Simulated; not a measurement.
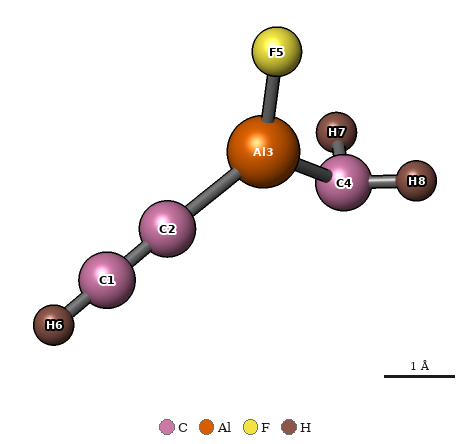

Figure 1. The input geometry (ball-and-stick view, seen at a tilt; atoms are numbered from 1 in the order of the input). Sticks mark near contacts.

# Run report: C$_{3}$H$_{3}$AlF, geometry relaxation

The run: geometry relaxation of C$_{3}$H$_{3}$AlF, multiplicity 2. Method and program: B3LYP/def2-SVP, UKS.

Figures and captions count atoms from 1; the log counts them from 0 in places.

The input:
```yaml
crystal:
  periodic: [false, false, false]
  atoms:
    - {symbol: C, position_ang: [0.214800, 2.769900, 0.344200]}
    - {symbol: C, position_ang: [0.305500, 1.631300, -0.055000]}
    - {symbol: Al, position_ang: [0.406600, -0.178300, -0.626600]}
    - {symbol: C, position_ang: [-0.438400, -1.662200, 0.274100]}
    - {symbol: F, position_ang: [1.286200, -0.460300, -1.993400]}
    - {symbol: H, position_ang: [0.139200, 3.776200, 0.690400]}
    - {symbol: H, position_ang: [-1.159600, -2.156900, -0.383600]}
    - {symbol: H, position_ang: [0.298900, -2.419800, 0.555700]}
basis:
  gaussian:
    orbitals: def2-SVP
relax: {}
hamiltonian:
  xc: {name: B3LYP}
magnetization:
  spin_polarized: true
  initial_magnetization: 1
```

Command:
```bash
dft run input.yaml --threads 1 --pin off --max-ram 3480MiB --events-out events.jsonl --progress --plain --runs-dir runs
```

What the program printed:
```
The last accepted step is kept in runs//last_step.txt (removed where the run ends without a failure and the disk answers)
Functional definition: B3LYP
  name "B3LYP"
  parameter a0 = 0.2
  parameter ax = 0.72
  parameter ac = 0.81
  exchange = (1 - a0 - ax)*slater_x + ax*b88_x + a0*exact_x
  correlation = (1 - ac)*vwn_rpa_c + ac*lyp_c
962 factors; integrals over basis functions are off by at most 3.0e-4 eV
mean field evaluation 1: about -12457.6051 eV, gradient 4.2e1 eV
mean field evaluation 2: about -12453.2128 eV, gradient 5.5e1 eV
mean field evaluation 4: about -12466.1561 eV, gradient 2.3e0 eV
mean field evaluation 8: about -12466.1990 eV, gradient 4.3e-2 eV
mean field evaluation 16: about -12466.1990 eV, gradient 4.3e-5 eV
mean field -12466.19898486 eV, -458.1243628004 hartree, gradient 4.3e-5 eV, S^2 0.752943; 0 other end points of the search recorded, 0 dependent functions left out
the calculation of the forces begins
reference -12466.19923326 eV, -458.1243719289 hartree; 22, 21 occupied and 67, 68 virtual orbitals, 962 factors
relax step   1: F+E_penalty+E_count = -12466.19898486 eV  Δ(F+E_penalty+E_count) = +0.000e0 eV  max|allowed force component| = 1.329e0 eV/Å  Δτ_max = 0.0000 Å  (29 SCF iters, accepted)
these checks for a lower state are left out or cut short: starts, cluster_reference, orbital_swaps, neighbouring_geometries, increment
962 factors; integrals over basis functions are off by at most 4.5e-4 eV
mean field -12466.39433448 eV, -458.1315417666 hartree, gradient 1.7e-5 eV, S^2 0.753624; 0 other end points of the search recorded, 0 dependent functions left out
[... from here on the field's lines of each further geometry are left out, up to the last ...]
relax step   2: F+E_penalty+E_count = -12466.39433448 eV  Δ(F+E_penalty+E_count) = -1.953e-1 eV  max|allowed force component| = 2.106e0 eV/Å  Δτ_max = 0.1946 Å  (36 SCF iters, accepted)
relax step   3: F+E_penalty+E_count = -12466.51966930 eV  Δ(F+E_penalty+E_count) = -1.253e-1 eV  max|allowed force component| = 8.319e-1 eV/Å  Δτ_max = 0.1067 Å  (36 SCF iters, accepted)
relax step   4: F+E_penalty+E_count = -12466.54475416 eV  Δ(F+E_penalty+E_count) = -2.508e-2 eV  max|allowed force component| = 3.649e-1 eV/Å  Δτ_max = 0.1416 Å  (37 SCF iters, accepted)
relax step   5: F+E_penalty+E_count = -12466.56403250 eV  Δ(F+E_penalty+E_count) = -1.928e-2 eV  max|allowed force component| = 1.460e-1 eV/Å  Δτ_max = 0.2000 Å  (36 SCF iters, accepted)
relax step   6: F+E_penalty+E_count = -12466.58606265 eV  Δ(F+E_penalty+E_count) = -2.203e-2 eV  max|allowed force component| = 2.466e-1 eV/Å  Δτ_max = 0.2000 Å  (35 SCF iters, accepted)
relax step   7: F+E_penalty+E_count = -12466.59516511 eV  Δ(F+E_penalty+E_count) = -9.102e-3 eV  max|allowed force component| = 8.087e-1 eV/Å  Δτ_max = 0.1951 Å  (36 SCF iters, accepted)
relax step   8: F+E_penalty+E_count = -12466.64763416 eV  Δ(F+E_penalty+E_count) = -5.247e-2 eV  max|allowed force component| = 1.804e-1 eV/Å  Δτ_max = 0.2000 Å  (36 SCF iters, accepted)
relax step   9: F+E_penalty+E_count = -12466.67345274 eV  Δ(F+E_penalty+E_count) = -2.582e-2 eV  max|allowed force component| = 1.180e-1 eV/Å  Δτ_max = 0.2000 Å  (35 SCF iters, accepted)
relax step  10: F+E_penalty+E_count = -12466.68591354 eV  Δ(F+E_penalty+E_count) = -1.246e-2 eV  max|allowed force component| = 4.428e-1 eV/Å  Δτ_max = 0.2000 Å  (34 SCF iters, accepted)
relax step  11: F+E_penalty+E_count = -12466.68926731 eV  Δ(F+E_penalty+E_count) = -3.354e-3 eV  max|allowed force component| = 1.501e-1 eV/Å  Δτ_max = 0.0910 Å  (36 SCF iters, accepted)
the calculation of the forces begins
reference -12466.69011156 eV, -458.1424113736 hartree; 22, 21 occupied and 67, 68 virtual orbitals, 962 factors
relax step  12: F+E_penalty+E_count = -12466.68985879 eV  Δ(F+E_penalty+E_count) = -5.915e-4 eV  max|allowed force component| = 4.399e-3 eV/Å  Δτ_max = 0.0160 Å  (37 SCF iters, accepted)
962 factors; integrals over basis functions are off by at most 5.7e-4 eV
mean field evaluation 96: about -12466.6899 eV, gradient 9.5e-6 eV
```

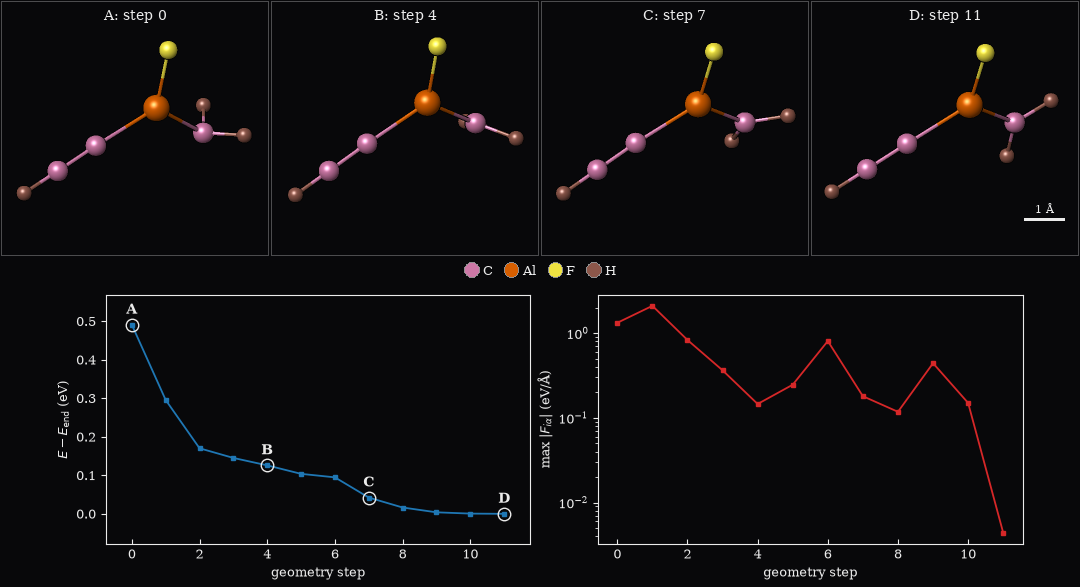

Figure 2. Frames of the relaxation (ball-and-stick view, seen at a tilt) above the curves, on which the letters mark them (the first geometry is step 0 here and step 1 in the log).

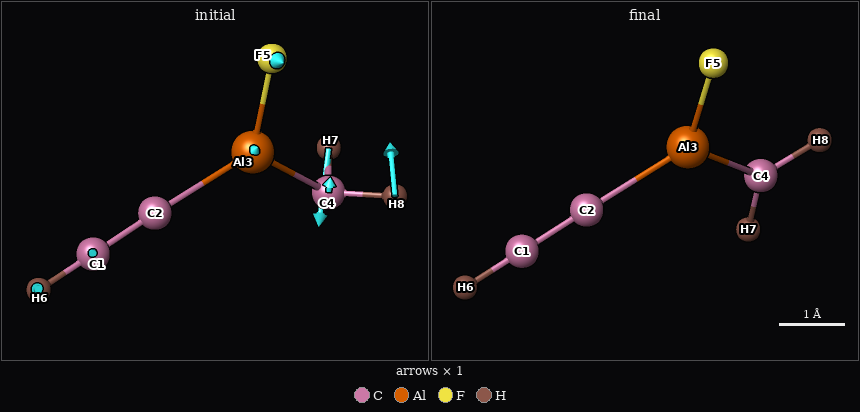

Figure 3. Before (left) and after (right) the relaxation, at one scale (ball-and-stick view, seen at a tilt). The teal arrows give the displacements, at true length. The atom that moves furthest after the best rigid fit is H7 (1.30 Å). Largest moves by element: H 1.30 Å, F 0.46 Å, C 0.28 Å, Al 0.20 Å. Distances before and after: Al3–F5 1.650 → 1.668 Å, Al3–C4 1.931 → 1.914 Å, C1–C2 1.210 → 1.222 Å, C1–H6 1.067 → 1.076 Å. Among the angles that change: Al3–C4–H8 110.9° → 124.1°, Al3–C4–H7 110.8° → 123.5°, H7–C4–H8 106.6° → 112.4°. The energy falls by 0.491 eV in 11 geometry steps. Largest force component: 1.3 eV/Å at the start, 0.0044 eV/Å at the end. (Atoms are counted from 1 in the order of the input.)

```
mean field -12466.68985879 eV, -458.1424020845 hartree, gradient 9.5e-6 eV, S^2 0.752746; 1 other end points of the search recorded, 0 dependent functions left out
the calculation of the forces begins
reference -12466.69011156 eV, -458.1424113736 hartree; 22, 21 occupied and 67, 68 virtual orbitals, 962 factors
Total energy: -12466.69011156 eV, -458.1424113736 hartree
Atom 0 at     0.052793     2.726707     0.271428 Å, force    -0.001214    -0.001682    -0.002047 eV/Å
Atom 1 at     0.283406     1.587139    -0.103473 Å, force     0.000495     0.004399     0.003004 eV/Å
Atom 2 at     0.624077    -0.199230    -0.664379 Å, force     0.000514    -0.003486    -0.000185 eV/Å
Atom 3 at    -0.320962    -1.714758     0.023871 Å, force    -0.000164     0.001331     0.001496 eV/Å
Atom 4 at     1.809612    -0.438961    -1.812312 Å, force     0.000597     0.000069    -0.000797 eV/Å
Atom 5 at    -0.147895     3.731532     0.598945 Å, force     0.000030     0.000095     0.000065 eV/Å
Atom 6 at    -1.118097    -1.641139     0.776172 Å, force     0.002070    -0.001770    -0.001602 eV/Å
Atom 7 at    -0.129734    -2.751390    -0.284451 Å, force    -0.002327     0.001046     0.000066 eV/Å
Dipole moment:    -0.308691     0.020143     0.294015 e Å
```

Trajectory as extended XYZ (Å, eV, eV/Å), 12 frames, from step=1 to step=12:
```
8
Properties=species:S:1:pos:R:3:forces:R:3 step=1 energy=-12466.19899
C     0.2148    2.7699    0.3442   -0.0554   0.8396   0.2777
C     0.3055    1.6313   -0.0550    0.1017  -1.0548  -0.4014
Al    0.4066   -0.1783   -0.6266   -0.4764   0.5211   0.8553
C    -0.4384   -1.6622    0.2741    0.8647   0.0423  -1.3287
F     1.2862   -0.4603   -1.9934    0.2962  -0.2123  -0.4868
H     0.1392    3.7762    0.6904   -0.0290   0.3279   0.1195
H    -1.1596   -2.1569   -0.3836   -0.6783  -0.1707   0.2732
H     0.2989   -2.4198    0.5557   -0.0236  -0.2932   0.6911
8
Properties=species:S:1:pos:R:3:forces:R:3 step=2 energy=-12466.39433
C     0.2111    2.7938    0.3540    0.0260  -0.1654  -0.0764
C     0.3287    1.6579   -0.0837   -0.0549   0.0373   0.0859
Al    0.4616   -0.1401   -0.6981   -0.2787  -0.1190   0.3844
C    -0.3462   -1.6936    0.1240   -0.4097  -2.1063  -0.0546
F     1.3561   -0.3876   -2.0721    0.1847  -0.0066  -0.2651
H     0.1105    3.7935    0.7353    0.0002   0.0445   0.0101
H    -1.3007   -2.2210   -0.2660    1.1739   1.0063   0.5382
H     0.2320   -2.5031    0.7123   -0.6416   1.3091  -0.6224
8
Properties=species:S:1:pos:R:3:forces:R:3 step=3 energy=-12466.51967
C     0.1983    2.7526    0.3629    0.0122  -0.0461  -0.0288
C     0.3248    1.6242   -0.0897   -0.0540  -0.0013   0.0655
Al    0.4791   -0.1598   -0.7357   -0.1011  -0.1547   0.1356
C    -0.3080   -1.7339    0.0486   -0.4370  -0.8319   0.3700
F     1.3919   -0.3636   -2.1105    0.1110   0.0292  -0.1532
H     0.0902    3.7478    0.7572    0.0039  -0.0023  -0.0060
H    -1.3300   -2.1416   -0.2011    0.7827   0.4116   0.1598
H     0.2069   -2.4258    0.7741   -0.3177   0.5954  -0.5429
8
Properties=species:S:1:pos:R:3:forces:R:3 step=4 energy=-12466.54475
C     0.1708    2.6764    0.3747    0.0106  -0.0062  -0.0139
C     0.3081    1.5528   -0.0866    0.0497   0.2230  -0.0203
Al    0.5234   -0.1947   -0.7931   -0.0452   0.0579   0.0315
C    -0.3064   -1.6907    0.0558   -0.1026  -0.3649   0.0313
F     1.4501   -0.3463   -2.1704    0.0050  -0.0324   0.0125
H     0.0571    3.6701    0.7729   -0.0119  -0.0363   0.0049
H    -1.3438   -2.0183   -0.1327    0.1450   0.0798   0.0371
H     0.1939   -2.3494    0.7853   -0.0507   0.0790  -0.0830
8
Properties=species:S:1:pos:R:3:forces:R:3 step=5 energy=-12466.56403
C     0.1634    2.7148    0.3539    0.0025   0.0016  -0.0013
C     0.3030    1.5878   -0.0968   -0.0255  -0.0062  -0.0156
Al    0.5089   -0.1875   -0.7531    0.1004   0.0115  -0.0948
C    -0.3090   -1.7276    0.0443   -0.0575  -0.0657   0.0389
F     1.4877   -0.3657   -2.0970   -0.0545   0.0066   0.1081
H     0.0446    3.7086    0.7482   -0.0025   0.0029  -0.0004
H    -1.3860   -1.9537   -0.0322    0.1460   0.0025   0.0762
H     0.2407   -2.4768    0.6383   -0.1090   0.0468  -0.1112
8
Properties=species:S:1:pos:R:3:forces:R:3 step=6 energy=-12466.58606
C     0.1465    2.7296    0.3335   -0.0027   0.0078   0.0068
C     0.2833    1.5981   -0.1061   -0.0438  -0.0742   0.0009
Al    0.5154   -0.1879   -0.7292    0.1169   0.0152  -0.1257
C    -0.3127   -1.7401    0.0393   -0.0848  -0.0657   0.0756
F     1.5466   -0.3661   -2.0344   -0.0582  -0.0153   0.1265
H     0.0307    3.7261    0.7208   -0.0056   0.0140  -0.0057
H    -1.4081   -1.8731    0.1104    0.2466  -0.0045   0.0670
H     0.2514   -2.5868    0.4716   -0.1684   0.1226  -0.1455
8
Properties=species:S:1:pos:R:3:forces:R:3 step=7 energy=-12466.59517
C     0.1253    2.7323    0.3178   -0.0054  -0.0002   0.0031
C     0.2625    1.5980   -0.1147   -0.0464  -0.0510  -0.0139
Al    0.5232   -0.1885   -0.7248    0.1764   0.0263  -0.0834
C    -0.3152   -1.7344    0.0425   -0.2909  -0.5259   0.2188
F     1.6167   -0.3779   -1.9776   -0.0972  -0.0185   0.1337
H     0.0099    3.7313    0.6994   -0.0084   0.0051  -0.0082
H    -1.4150   -1.7859    0.2654    0.8087  -0.0629  -0.0397
H     0.2458   -2.6750    0.2977   -0.5367   0.6270  -0.2103
8
Properties=species:S:1:pos:R:3:forces:R:3 step=8 energy=-12466.64763
C     0.0983    2.7303    0.3072   -0.0063   0.0339   0.0068
C     0.2535    1.5982   -0.1242   -0.0084   0.0059  -0.0076
Al    0.5463   -0.1869   -0.7085    0.1538   0.0588  -0.1127
C    -0.3130   -1.7166    0.0297   -0.1725  -0.1804   0.1238
F     1.6695   -0.4371   -1.9173    0.0178   0.0554   0.0219
H    -0.0317    3.7285    0.6870   -0.0128  -0.0031  -0.0113
H    -1.3440   -1.7153    0.4191    0.1432  -0.0362   0.0280
H     0.1742   -2.7012    0.1128   -0.1148   0.0658  -0.0488
8
Properties=species:S:1:pos:R:3:forces:R:3 step=9 energy=-12466.67345
C     0.0754    2.7267    0.2926    0.0174  -0.1121  -0.0521
C     0.2547    1.5930   -0.1296    0.0214   0.1030   0.0553
Al    0.5896   -0.1944   -0.6946   -0.0632   0.0359  -0.0207
C    -0.3209   -1.7136    0.0315    0.0312  -0.1180   0.0090
F     1.7364   -0.4336   -1.8817    0.0197   0.0044   0.0322
H    -0.0753    3.7257    0.6625   -0.0168  -0.0030  -0.0111
H    -1.2755   -1.6625    0.5773    0.1015  -0.0103  -0.0092
H     0.0688   -2.7414   -0.0523   -0.1111   0.1002  -0.0033
8
Properties=species:S:1:pos:R:3:forces:R:3 step=10 energy=-12466.68591
C     0.0625    2.7247    0.2777   -0.0955   0.4428   0.1419
C     0.2652    1.5934   -0.1224    0.0690  -0.4307  -0.1442
Al    0.5973   -0.1929   -0.6868    0.0704  -0.0410   0.0194
C    -0.3197   -1.7163    0.0228   -0.0855  -0.0122   0.0490
F     1.7931   -0.4355   -1.8242   -0.0192   0.0097  -0.0079
H    -0.1169    3.7260    0.6275    0.0026  -0.0023  -0.0024
H    -1.1708   -1.6401    0.7175    0.0774  -0.0164  -0.0494
H    -0.0576   -2.7594   -0.2063   -0.0192   0.0502  -0.0063
8
Properties=species:S:1:pos:R:3:forces:R:3 step=11 energy=-12466.68927
C     0.0521    2.7279    0.2721    0.0264  -0.1501  -0.0542
C     0.2722    1.5869   -0.1105   -0.0060   0.1479   0.0557
Al    0.6212   -0.2008   -0.6683   -0.0306   0.0427   0.0039
C    -0.3255   -1.7144    0.0204    0.0453  -0.0109   0.0047
F     1.8109   -0.4398   -1.8119    0.0029  -0.0011   0.0008
H    -0.1381    3.7333    0.6062   -0.0015  -0.0224  -0.0092
H    -1.1224   -1.6416    0.7722   -0.0156  -0.0029  -0.0005
H    -0.1172   -2.7517   -0.2745   -0.0209  -0.0031  -0.0012
8
Properties=species:S:1:pos:R:3:forces:R:3 step=12 energy=-12466.68986
C     0.0528    2.7267    0.2714   -0.0012  -0.0017  -0.0020
C     0.2834    1.5871   -0.1035    0.0005   0.0044   0.0030
Al    0.6241   -0.1992   -0.6644    0.0005  -0.0035  -0.0002
C    -0.3210   -1.7148    0.0239   -0.0002   0.0013   0.0015
F     1.8096   -0.4390   -1.8123    0.0006   0.0001  -0.0008
H    -0.1479    3.7315    0.5989    0.0000   0.0001   0.0001
H    -1.1181   -1.6411    0.7762    0.0021  -0.0018  -0.0016
H    -0.1297   -2.7514   -0.2845   -0.0023   0.0010   0.0001
```

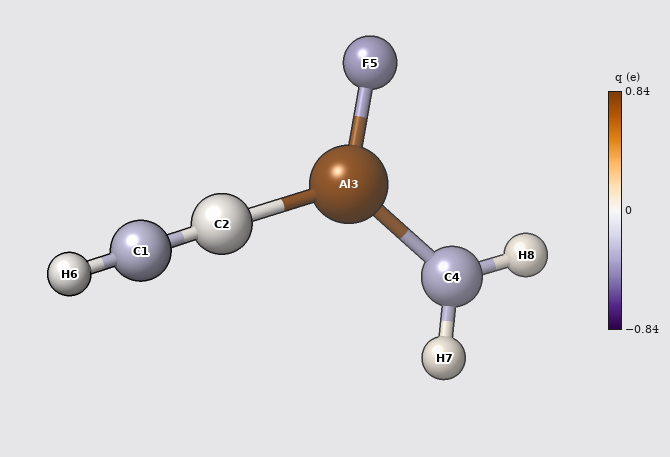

Figure 4. Mulliken charges, as the colour of each atom (ball-and-stick view, seen at a tilt; atoms are numbered from 1 in the order of the input). By element: C −0.33 to +0.02, Al +0.80, F −0.39 and H +0.01 to +0.07 e.

Results in brief:

```tsv
quantity	value
outcome	converged
total energy	−458.142411 hartree
basis functions	89
largest force	0.005 eV/Å
⟨S²⟩	0.753
SCF solution under orbital rotations	stable
dipole moment	2.05 D
hardware	1 thread of Intel Xeon @ 2.90GHz (Ice Lake), 32 GiB of memory available, shared host
wall time	60 s
peak memory	0.25 GiB
```
